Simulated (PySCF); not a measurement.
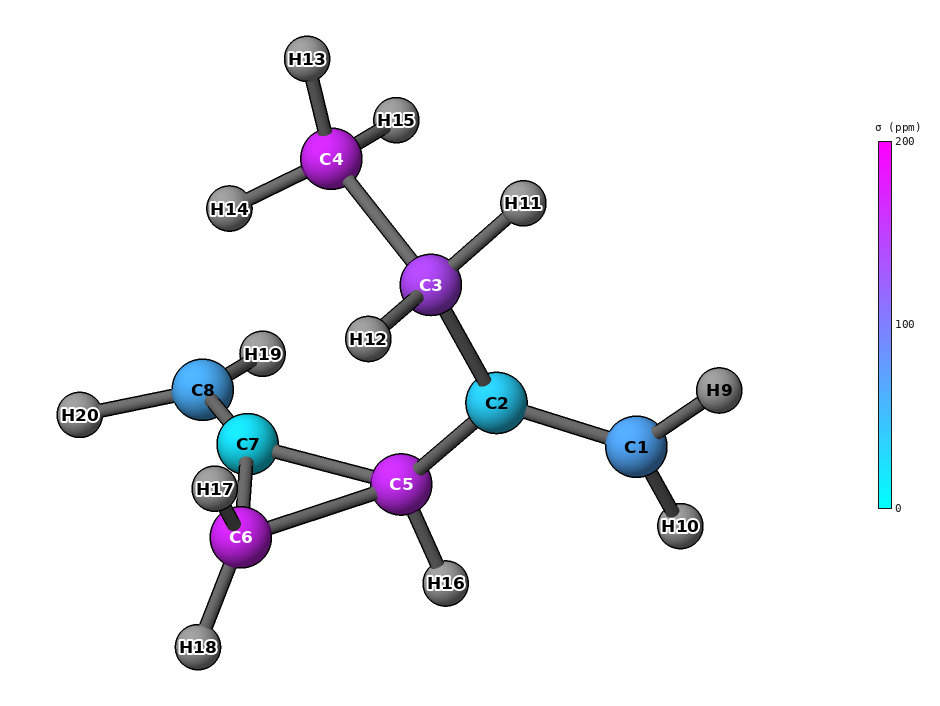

Atoms are coloured by their isotropic NMR shieldings (C only, the others grey). Geometry: a frame of a GFN2-xTB molecular-dynamics simulation, not a minimum. Level of theory: GIAO PBE0/pcSseg-1 NMR shielding, non-relativistic, gas phase (PySCF 2.14.0).

Give the isotropic NMR shieldings of the C atoms atom by atom.

| atom | σ (ppm) |
| --- | --- |
| C1 | 65.8 |
| C2 | 33.6 |
| C3 | 142.0 |
| C4 | 166.8 |
| C5 | 162.1 |
| C6 | 169.4 |
| C7 | 19.5 |
| C8 | 60.4 |

Timing: the PBE0/pcSseg-1 NMR shielding run behind this (20 atoms in its input) took 88 s on one thread (processor not recorded).
